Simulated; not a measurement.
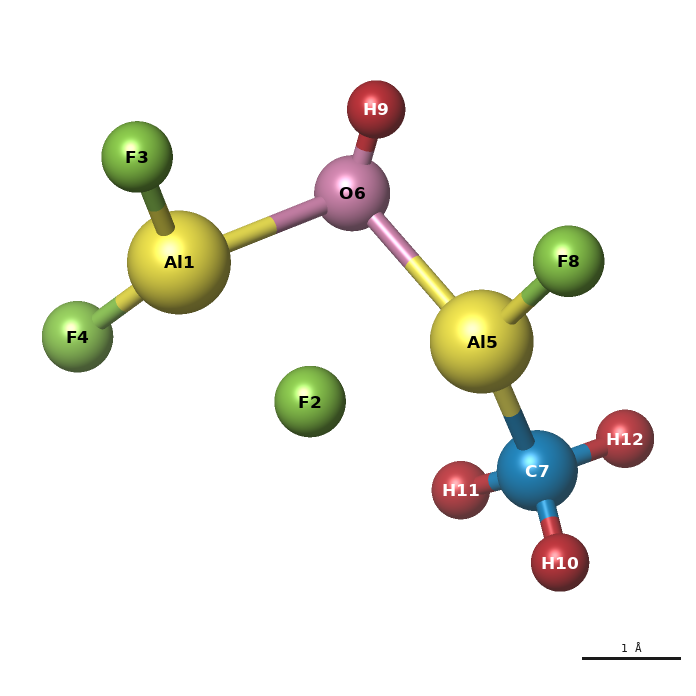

The picture comes from a calculation with the program.

Numbered structure. Geometry: start.

> What is the geometry at O6?

O6 has 3 neighbours (Al1 at 2.18, Al5 at 2.18, H9 at 0.97 Å); the arrangement is trigonal pyramidal.

> What is the geometry at C7?

C7 has 4 neighbours (Al5 at 1.92, H10 at 1.10, H11 at 1.10, H12 at 1.10 Å); the arrangement is tetrahedral.

> What is the dihedral angle C7–Al5–O6–Al1?

108° in size, that is anticlinal.

Run time: the PBE0-D4/def2-SVP run behind this (12 atoms in its input) took 1.7 min of wall time on 4 threads of AMD EPYC 7R13. The host was shared with other jobs. The program was a development build.
